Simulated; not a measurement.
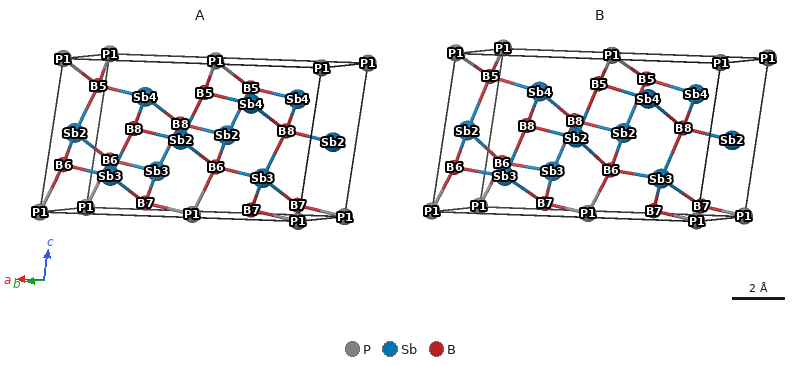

Two geometries of a crystal of B4Sb3P (a generated structure, set up in Cm), drawn at one scale. One is the start of a relaxation, the other its converged end. The picture is a ball-and-stick view of the conventional cell (2 times the calculation's cell), seen from a free direction. Lengths and directions refer to the drawn axes.

Computed with an electronic-structure code, DFT, PBE, plane waves, PAW. Set-up: plane-wave cutoff 420 eV; k-point mesh 8 × 8 × 4; occupations fermi dirac; smearing width 0.02 eV; no spin polarisation; cell and atoms relaxed; force threshold 0.005 eV/Å.

Which of the two is the end point?

Structure B is the relaxed one. The atom that moves furthest relative to the cell is B7 (0.22 Å along [−3 0 −1]). By element the largest moves are B 0.22 Å, Sb 0.07 Å, P 0.03 Å. Cell: a 11.623 → 11.923 Å (+2.6 %), b 3.504 → 3.599 Å (+2.7 %), c 6.070 → 6.252 Å (+3.0 %), β 100.0° → 99.9°. Volume +8.6 %. Near-neighbour distances that change, for instance: Sb2–B5 2.146 → 2.359 Å, P1–B7 2.146 → 1.967 Å, P1–B6 2.146 → 1.999 Å, Sb3–B6 2.146 → 2.293 Å. Bond angles that change, for instance: B5–P1–B5 109.5° → 117.1°, P1–B5–P1 109.5° → 117.1°, Sb2–B5–Sb4 109.5° → 102.6°. The space group stays Cm (No. 8). The energy falls by 159 meV per atom in 6 accepted moves (8 points after the start). Largest force component: 2.8 eV/Å at the start, 0.00036 eV/Å at the end. The pressure goes from 13.84 to 0.00 GPa. The SCF was repeated twice at an unchanged geometry on a basis and grid sized afresh for the cell, which shifted the energy by 1.1 meV per atom at most.

Time and hardware: the PBE relaxation behind this (8 atoms in its input) took 40 s of wall time on 4 threads of Intel Xeon Platinum 8488C (Sapphire Rapids), with a peak memory of 0.71 GiB. Command: `dft run input.yaml --threads 4 --pin off --max-ram 6451MiB --backend cpu --events-out ev --progress --plain --runs-dir out`. The host was shared with other jobs. The program was a development build.
